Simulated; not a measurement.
# Sr3Br: one candidate structure

Aim: relax Sr3Br from this start, Ni3Sn (D0_19) type (P6_3/mmc, No. 194), and see where it ends.

Program: an electronic-structure code. Level of theory: DFT PBE, scalar-relativistic, plane waves, PAW. These are calculated values, not measurements.

### Step 1. The structure to begin with

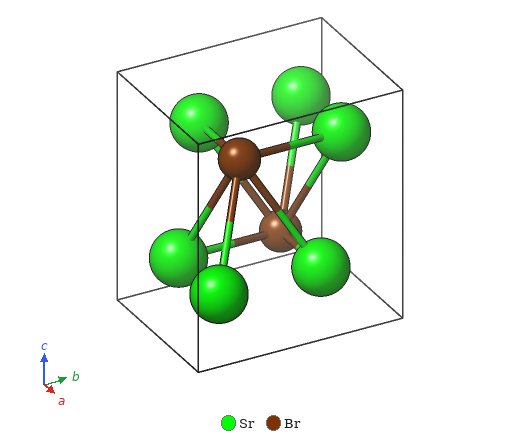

The starting structure, seen slightly off an axis (strontium green, bromine brown).

As a file:

```
CELL_PARAMETERS angstrom
7.19098 0.00000 0.00000
-3.59549 6.22757 0.00000
0.00000 0.00000 5.77187
ATOMIC_POSITIONS crystal
Sr 0.83300 0.66600 0.25000
Sr 0.16700 0.83300 0.75000
Sr 0.33400 0.16700 0.25000
Sr 0.16700 0.33400 0.75000
Sr 0.83300 0.16700 0.25000
Sr 0.66600 0.83300 0.75000
Br 0.33333 0.66667 0.25000
Br 0.66667 0.33333 0.75000
```

### Step 2. Probe: one point at the start

Contents of input.yaml:

```yaml
crystal:
  lattice:
    - [7.1909824588, 0.0, 0.0]
    - [-3.5954912294, 6.2275734875, 0.0]
    - [0.0, 0.0, 5.7718729365]
  atoms:
    - { symbol: Sr, position: [0.833, 0.666, 0.25] }
    - { symbol: Sr, position: [0.167, 0.833, 0.75] }
    - { symbol: Sr, position: [0.334, 0.167, 0.25] }
    - { symbol: Sr, position: [0.167, 0.334, 0.75] }
    - { symbol: Sr, position: [0.833, 0.167, 0.25] }
    - { symbol: Sr, position: [0.666, 0.833, 0.75] }
    - { symbol: Br, position: [0.3333333333, 0.6666666667, 0.25] }
    - { symbol: Br, position: [0.6666666667, 0.3333333333, 0.75] }
basis:
  ecutwfc: 420
kpoints:
  mp_grid: { grid: [3, 3, 4] }
hamiltonian:
  xc: pbe
scf:
  occupations: { method: gaussian, width: 0.1 }
  lower_state_search: "off"
output:
  forces: true
  stress: true
  eigenvalues: true
```

On the command line:

```sh
dft run input.yaml --threads 1 --pin off --max-ram 2560MiB --backend cpu --events-out ev --progress --plain --runs-dir out
```

Log, cut to the lines that bear on the results:

```text
Warning: RAYON_NUM_THREADS=1 ignored (pool sized by the plan → 1); use --threads N
[...]
Pseudopotentials: kind: paw
Pseudopotential: Sr, paw, valence charge 10, recommended cutoff 420 eV (normal), Sr.paw
Pseudopotential: Br, paw, valence charge 7, recommended cutoff 420 eV (normal), Br.paw
Functional definition: PBE
[...]
Crystal: 8 atoms, lattice volume = 258.478 Å³
Basis set: ecut = 420 eV, 5047 PW (Γ), exchange–correlation on 100×100×80 points (8 copies of the dense FFT grid, shifted against one another)
Bands: 45, of which v1, the nominal top of the filled ones, is band 37 counted from 1 (36 counted from 0)
Symmetry: 24 space group operations
Space group: P63/mmc (ITA 194), of the structure as read, at distance tolerance 6.4e-5 Å
[...]
Entropy (-TS):   -0.046976 eV (-5.872 meV/atom)
Fermi energy:    9.144946 eV
[...]
--- Forces (eV/Å), atoms counted from 1 ---
  atom   1  Sr     0.00000000    -0.31568621     0.00000000
  atom   2  Sr     0.27339228    -0.15784311     0.00000000
  atom   3  Sr     0.27339228     0.15784311     0.00000000
  atom   4  Sr     0.00000000     0.31568621    -0.00000000
  atom   5  Sr    -0.27339228     0.15784311     0.00000000
  atom   6  Sr    -0.27339228    -0.15784311    -0.00000000
  atom   7  Br     0.00000000     0.00000000    -0.00000000
  atom   8  Br     0.00000000    -0.00000000     0.00000000
[...]
--- Stress (GPa, compression-positive) ---
        6.741598       0.000000       0.000000
        0.000000       6.741598      -0.000000
        0.000000      -0.000000       8.647511
  P = ⅓ Tr σ = 7.3769 GPa (73.769 kbar)
--- Band table (eV; the first three rows and the last of 9) ---
[...]
```

Wall time 5.8 s (1 thread of Intel Xeon Platinum 8259CL at 2.50GHz (Skylake/Cascade Lake), shared host); peak memory 0.51 GiB.

The probe gives pressure 7.4 GPa, largest force 0.32 eV/Å, gap on this mesh none (metal). With stress or forces this large, a rough relaxation on a coarse mesh goes ahead of the careful one.

(Part 1 of 3 ends here.)
